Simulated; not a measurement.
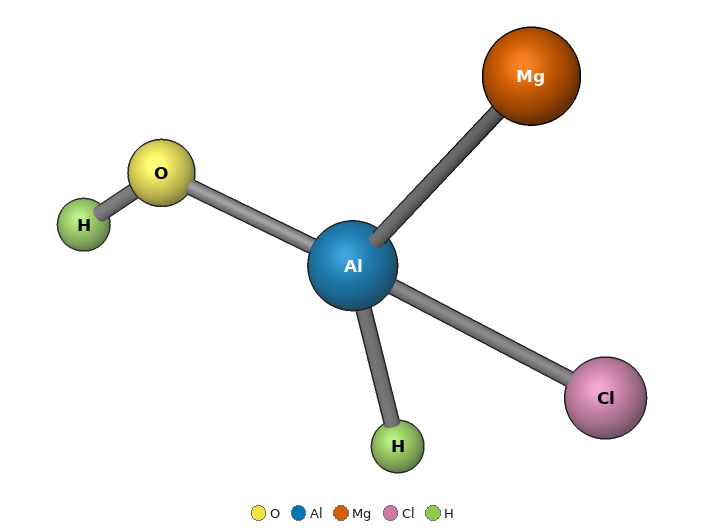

The picture shows the input geometry.

Input file:

```yaml
crystal:
  periodic: [false, false, false]
  atoms:
    - {symbol: O, position_ang: [-0.929017, 1.367922, -0.817786]}
    - {symbol: Al, position_ang: [0.032477, 0.677560, 0.412198]}
    - {symbol: Mg, position_ang: [0.592765, -1.924924, -0.031954]}
    - {symbol: Cl, position_ang: [0.704841, 0.189520, 2.481653]}
    - {symbol: H, position_ang: [-1.210654, 2.282683, -0.801427]}
    - {symbol: H, position_ang: [0.454058, 1.641000, 1.617782]}
basis:
  gaussian: {orbitals: def2-SVP}
hamiltonian: {xc: pbe, dispersion: d4}
relax: {f_tol: 0.03, max_steps: 250}
```

Command:

```sh
dft run in.yaml --threads 2 --pin off --events-out ev --progress --plain --max-ram 4352MiB
```

What the program printed (its end):

```
826 factors; their error is unknown
mean field -26622.55396627 eV, -978.3608128454 hartree, gradient 1.8e-5 eV, S^2 0.000000; 1 other end points of the search recorded, 0 dependent functions left out
the calculation of the forces begins
reference -26622.55401457 eV, -978.3608146202 hartree; 26, 26 occupied and 52, 52 virtual orbitals, 826 factors
Total energy: -26622.71948201 eV, -978.3668954364 hartree
Atom 0 at    -1.228024     1.109014    -0.178830 Å, force    -0.002245     0.001114    -0.006586 eV/Å
Atom 1 at     0.087104     1.015444     0.948059 Å, force     0.009993    -0.015909     0.010870 eV/Å
Atom 2 at     1.011936    -1.419312    -0.596860 Å, force    -0.003949     0.004786     0.002012 eV/Å
Atom 3 at    -0.344397    -0.208636     2.644361 Å, force    -0.001321     0.005076    -0.006571 eV/Å
Atom 4 at    -1.169193     1.677768    -0.964430 Å, force    -0.002258    -0.001061     0.001219 eV/Å
Atom 5 at     1.287044     2.059483     1.008166 Å, force    -0.000220     0.005993    -0.000944 eV/Å
Dipole moment:     0.209415    -0.098291    -0.602388 e Å
```

Time and hardware: a run of the calculation behind this (6 atoms in its input) took 31 s on 2 threads of Arm Neoverse V1. The host was shared with other jobs. The program was a development build.
